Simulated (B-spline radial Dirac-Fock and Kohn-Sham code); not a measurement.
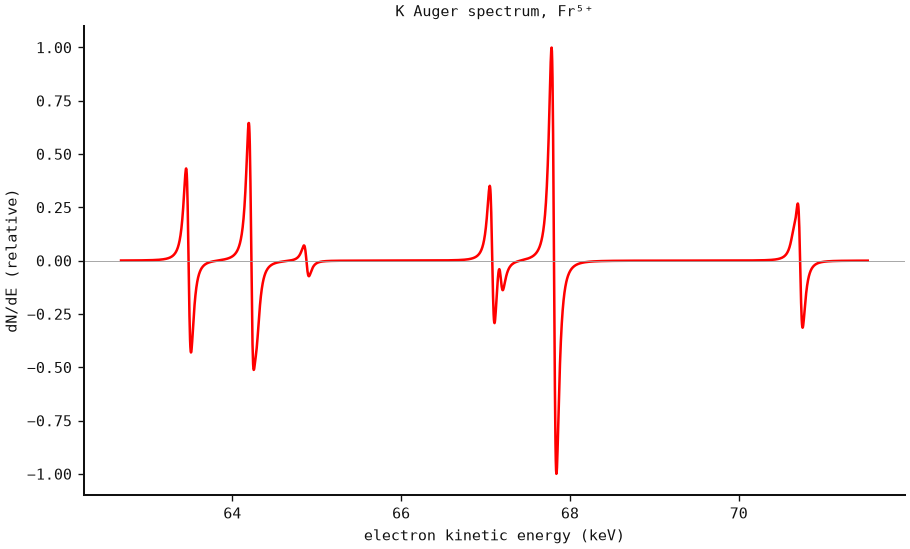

The Auger multiplet of a K hole with both final holes in L123, broadened by 100 eV full width and differentiated. Kinetic energies count from the vacuum level; very weak lines are left out. Lines are named by their largest jj component, which in light atoms can differ from the customary names. It refers to Fr⁵⁺ ([Xe] 4f14 5d10 6s2 6p2). Method: Dirac–Fock ΔSCF energies in intermediate coupling of the two holes, Coulomb rates, valence shells as spectators (computed with a radial B-spline solver). The Auger rates hold no Breit term, so K-L1L2 is up to 30 % low in heavy atoms.

Question: How wide is the K level from this decay?

Answer: 1.15 eV from this multiplet.

Question: Which line is strongest?

Answer: K-L2L3 J=2 at 67.81 keV, 33 % of the multiplet. With the Breit term K-L1L2 would rival it.

Run time: the calculation behind this needed 44 s on one thread of Intel Xeon 6975P-C (Granite Rapids). The host was shared with other jobs.
